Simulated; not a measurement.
Hf2TiO5

The calculation's input:

```
crystal:
  lattice:
    - [3.7210814601, 0.0, 0.0]
    - [0.0, 3.7210814601, 0.0]
    - [0.0, 0.0, 5.8166895754]
  atoms:
    - { symbol: Hf, position: [0.5, 0.5, 0.0] }
    - { symbol: Hf, position: [0.0, 0.0, 0.5] }
    - { symbol: Ti, position: [0.5, 0.5, 0.5] }
    - { symbol: O, position: [0.5, 0.0, 0.2982868955] }
    - { symbol: O, position: [0.0, 0.5, 0.2982868955] }
    - { symbol: O, position: [0.5, 0.0, 0.7017131045] }
    - { symbol: O, position: [0.0, 0.5, 0.7017131045] }
    - { symbol: O, position: [0.0, 0.0, 0.0] }
basis:
  ecutwfc: 420
kpoints:
  mp_grid: { grid: [8, 8, 6] }
hamiltonian:
  xc: pbe
scf:
  occupations: { method: gaussian, width: 0.1 }
output:
  forces: true
  stress: true
  eigenvalues: true
  write_density: true
  write_potential: true
  elf: true
  volumetric_format: npy
relax:
  adjacent_minimum: "off"
  f_tol: 0.001
  max_steps: 60
  cell: { stress_tol: 0.01 }
```

Command:

```sh
dft run input.yaml --threads 3 --pin off --max-ram 7680MiB --backend cpu --events-out ev --progress --plain --runs-dir out
```

Below, planes, directions and counts refer to the conventional cell (a = 3.72 Å, b = 3.72 Å, c = 5.82 Å, α = 90.00°, β = 90.00°, γ = 90.00°).

The fields are those of the relaxed geometry.

Space group P4/mmm; a generated structure, not necessarily the stable one; computed without spin polarisation.

Method: DFT PBE, scalar-relativistic, plane waves, PAW.

In a PAW calculation such maps are meaningful between the atoms, not at the nuclei.

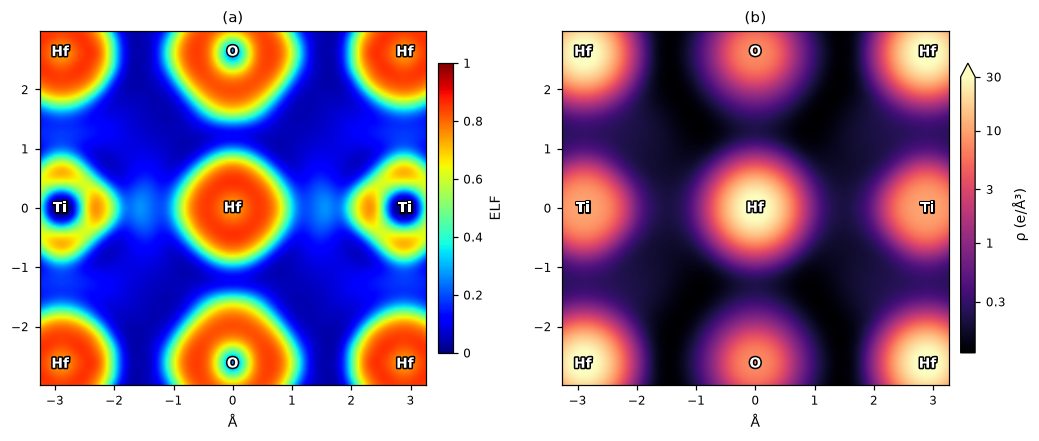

Figure 1. (a) ELF; (b) valence charge density (pseudo) on the (110) plane of the conventional cell.

> Describe what can be read from this map.

- The plane passes through Hf, Ti and O nuclei.
- Hf–Ti (2.63 Å): the density is about 0.3 e/Å³ at the midpoint; the ELF is about 0.20 at the midpoint; no shared electron pair shows on this line.
- Hf–Ti (2.91 Å): the density is about 0.21 e/Å³ at the midpoint; the ELF is about 0.25 at the midpoint (no localised pair shows between them).
- Between the atoms the lowest density in this plane is 0.11 e/Å³.
- The features right at Hf and Ti lie inside the PAW spheres, where the map follows smoothed inner orbitals and isn't to be read closely.

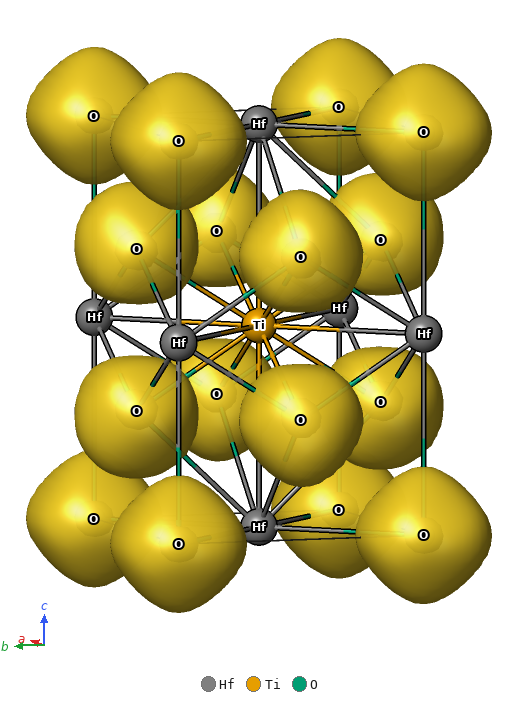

Figure 2. Isosurface of the ELF at 0.6 (yellow), seen at an oblique angle. Core shells and regions of very low density are left out. Sticks mark near contacts.

> Where are the electrons localised?

The surface consists of five regions wrapped around O (the valence shell of each), counted in one cell of 8 atoms. Regions shared between cells count once.


Hf–O (2.20 Å): the ELF peaks at about 0.85 in the valence shell of O, 0.6 Å from its nucleus, and drops to about 0.15 between the two atoms; no localised pair shows between them. Ti–O (2.20 Å): the ELF peaks at about 0.80 in the valence shell of O, 0.6 Å from its nucleus, and is about 0.15 at the midpoint: no localised pair shows between them.

> Metal or insulator at this level of theory?

It is gapless in this calculation (a metal or semimetal); semilocal functionals without U, or without the true magnetic order, often close the gap of such compounds.

Time and hardware: the PBE cell relaxation behind this (8 atoms in its input) took 24 s on 3 threads of Intel Xeon Platinum 8259CL (Skylake/Cascade Lake), with a peak memory of 0.64 GiB. The host was shared with other jobs. The program was a development build.
